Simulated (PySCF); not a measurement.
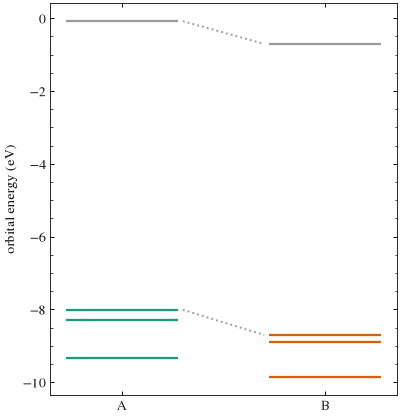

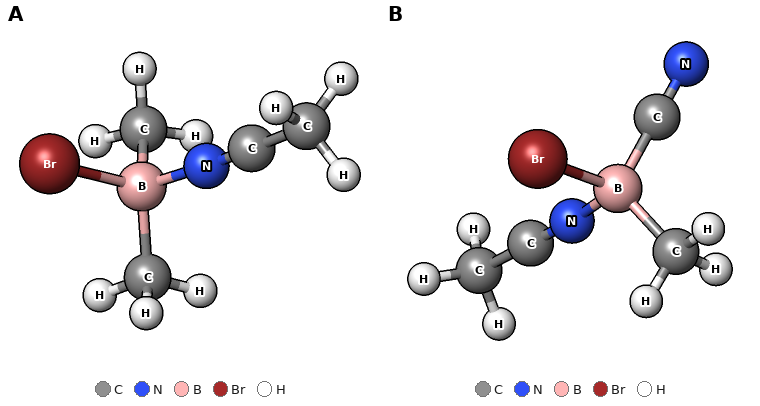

Related molecules: A is C₄H₉BBrN, SMILES CC#[N+][B-](C)(C)Br; B is C₄H₆BBrN₂, SMILES CC#[N+][B@-](C)(Br)C#N. Frontier orbital energies, CAM-B3LYP/def2-SVPD, PySCF 2.14.0, at a GFN2-xTB geometry (no frequency check); drawn are at most three filled levels and, in grey, the LUMO with any level within 0.03 eV of it; dotted lines join the HOMOs and the LUMOs.

> What does the change do to the frontier levels?

From A to B the HOMO falls by 0.69 eV and the LUMO falls by 0.62 eV, so the separation goes from 7.93 to 8.00 eV.

Limits of at least one run: spin-orbit coupling is left out, and with Br it can shift these levels and split any degenerate set; the tight-binding geometry is rougher than a DFT one and adds to the error.

Of two timed runs behind this (TDDFT CAM-B3LYP/def2-SVPD; inputs of 14 to 16 atoms), the shorter took 69 s of wall time and the longer 81 s, on one thread of Arm Neoverse V1. The hosts were shared, so the times are rough.
